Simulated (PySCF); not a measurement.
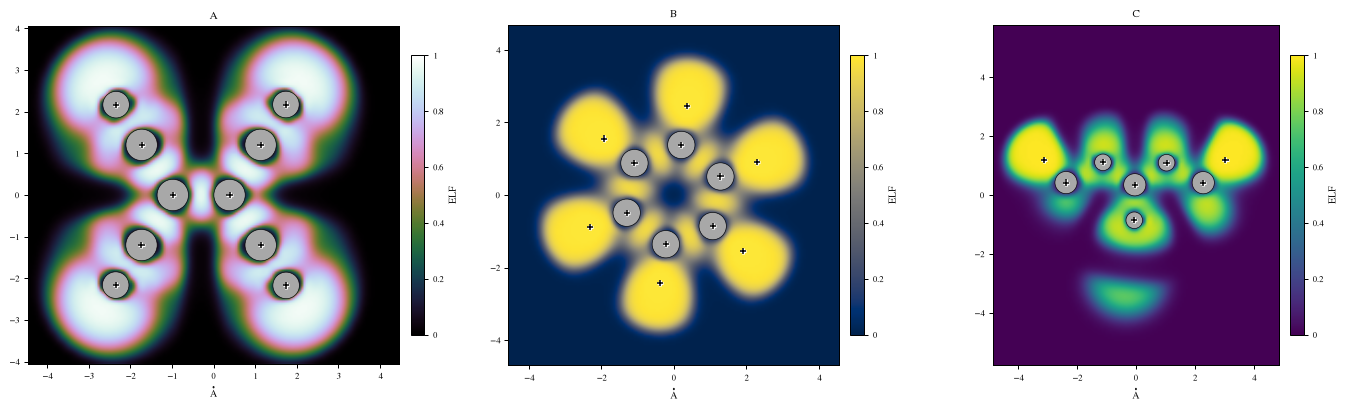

The electron localisation function of 3 systems, each on a plane through atoms (crosses mark nuclei in the plane; grey discs cover the cores).

These are results of PySCF 2.14.0, PBE0-D3(BJ)/def2-SVP, SCF density, gas phase, not measurements.

System 1: CSe2···C6H6, the plane of atoms C7, C6 and H12. Geometry: GFN2-xTB.

```yaml
atoms:
  - { symbol: Se, position_ang: [1.0482, 1.4138, -0.3858] }
  - { symbol: C, position_ang: [0.0683, 0.1882, -0.9860] }
  - { symbol: Se, position_ang: [-0.9278, -1.0325, -1.5691] }
  - { symbol: C, position_ang: [3.3929, -0.4878, -2.4981] }
  - { symbol: C, position_ang: [2.9787, 0.5722, -3.2876] }
  - { symbol: C, position_ang: [1.9921, 0.3829, -4.2407] }
  - { symbol: C, position_ang: [1.4214, -0.8679, -4.4055] }
  - { symbol: C, position_ang: [1.8370, -1.9287, -3.6174] }
  - { symbol: C, position_ang: [2.8215, -1.7380, -2.6624] }
  - { symbol: H, position_ang: [4.1622, -0.3396, -1.7541] }
  - { symbol: H, position_ang: [3.4280, 1.5464, -3.1590] }
  - { symbol: H, position_ang: [1.6690, 1.2101, -4.8565] }
  - { symbol: H, position_ang: [0.6527, -1.0161, -5.1501] }
  - { symbol: H, position_ang: [1.3929, -2.9053, -3.7475] }
  - { symbol: H, position_ang: [3.1463, -2.5651, -2.0482] }
```

System 2: C4H4N2···C6N4 (SMILES c1cnccn1.N#CC(C#N)=C(C#N)C#N), the plane of atoms C12, C13 and C16. Geometry: GFN2-xTB parts, rigid stack.

```csv
atom,x (Å),y (Å),z (Å)
C,0.6945,-1.1293,-0.0002
C,-0.6950,-1.1291,0.0001
N,-1.3860,0.0003,0.0001
C,-0.6944,1.1293,-0.0002
C,0.6949,1.1290,0.0001
N,1.3860,-0.0003,0.0001
H,1.2701,-2.0447,-0.0011
H,-1.2711,-2.0444,0.0007
H,-1.2692,2.0451,-0.0009
H,1.2708,2.0441,0.0004
N,-0.5381,2.1720,3.5997
C,0.0704,1.2030,3.5993
C,0.8163,-0.0016,3.5996
C,0.0679,-1.2047,3.6003
N,-0.5431,-2.1720,3.6011
C,2.1789,-0.0011,3.5998
C,2.9267,1.2026,3.6000
N,3.5404,2.1682,3.6013
C,2.9306,-1.2022,3.5994
N,3.5500,-2.1642,3.5996
```

System 3: H2InO4P···C3H6O3···C3H6O3, the plane of atoms O22, C23 and O25. Geometry: GFN2-xTB; core potentials replace the inner electrons of In.

```yaml
atoms:
  - { symbol: In, position_ang: [-0.6699, -1.9738, -2.4928] }
  - { symbol: O, position_ang: [-0.3317, 2.2440, -2.2659] }
  - { symbol: P, position_ang: [0.3632, 0.8113, -2.2796] }
  - { symbol: O, position_ang: [0.1394, 0.1176, -3.5987] }
  - { symbol: O, position_ang: [1.8947, 1.2362, -2.1493] }
  - { symbol: O, position_ang: [-0.0450, 0.0034, -1.0878] }
  - { symbol: H, position_ang: [-1.1958, 2.1991, -1.8345] }
  - { symbol: H, position_ang: [2.3360, 1.2172, -3.0021] }
  - { symbol: C, position_ang: [-2.6784, -0.5715, 0.4960] }
  - { symbol: O, position_ang: [-2.8279, -0.8477, -0.8954] }
  - { symbol: C, position_ang: [-2.8140, 0.2111, -1.6905] }
  - { symbol: O, position_ang: [-2.7968, 1.3575, -1.3306] }
  - { symbol: O, position_ang: [-2.9029, -0.2038, -2.9453] }
  - { symbol: C, position_ang: [-2.9512, 0.8022, -3.9588] }
  - { symbol: H, position_ang: [-1.6585, -0.2321, 0.6896] }
  - { symbol: H, position_ang: [-2.8810, -1.5044, 1.0026] }
  - { symbol: H, position_ang: [-3.3833, 0.2027, 0.7996] }
  - { symbol: H, position_ang: [-1.9317, 1.0068, -4.2711] }
  - { symbol: H, position_ang: [-3.4295, 1.7122, -3.5756] }
  - { symbol: H, position_ang: [-3.5357, 0.3843, -4.7857] }
  - { symbol: C, position_ang: [2.8857, -1.4212, -0.1822] }
  - { symbol: O, position_ang: [3.4278, -1.0987, -1.4667] }
  - { symbol: C, position_ang: [2.7763, -1.5649, -2.5084] }
  - { symbol: O, position_ang: [1.9024, -2.3970, -2.4748] }
  - { symbol: O, position_ang: [3.2677, -1.0461, -3.6198] }
  - { symbol: C, position_ang: [2.6546, -1.4713, -4.8378] }
  - { symbol: H, position_ang: [1.8920, -0.9772, -0.0820] }
  - { symbol: H, position_ang: [3.5673, -0.9750, 0.5303] }
  - { symbol: H, position_ang: [2.8248, -2.5099, -0.0499] }
  - { symbol: H, position_ang: [3.2229, -1.0038, -5.6341] }
  - { symbol: H, position_ang: [1.6101, -1.1451, -4.8653] }
  - { symbol: H, position_ang: [2.6969, -2.5616, -4.9154] }
```

Match each panel to its system.

Answer. Panel A is system 2, C4H4N2···C6N4: the plane holds N and C. C–N (1.14 Å): the ELF peaks at about 0.85 between the atoms: a multiple bond. Panel B is system 1, CSe2···C6H6: the plane holds C and H. C–C (1.38 Å): the ELF peaks at about 0.95 between the atoms (localised, covalent bonding). Panel C is system 3, H2InO4P···C3H6O3···C3H6O3: the plane holds C, O and H. C–O (1.21 Å): the ELF peaks at about 0.85 between the atoms: a multiple bond.

Time and hardware: 3 timed runs behind this (inputs of 15 to 32 atoms) took 66 s to 7 min of wall time each, on one thread of AMD EPYC 7R13 or Intel Xeon 6975P-C. The hosts were shared, so the times are rough.
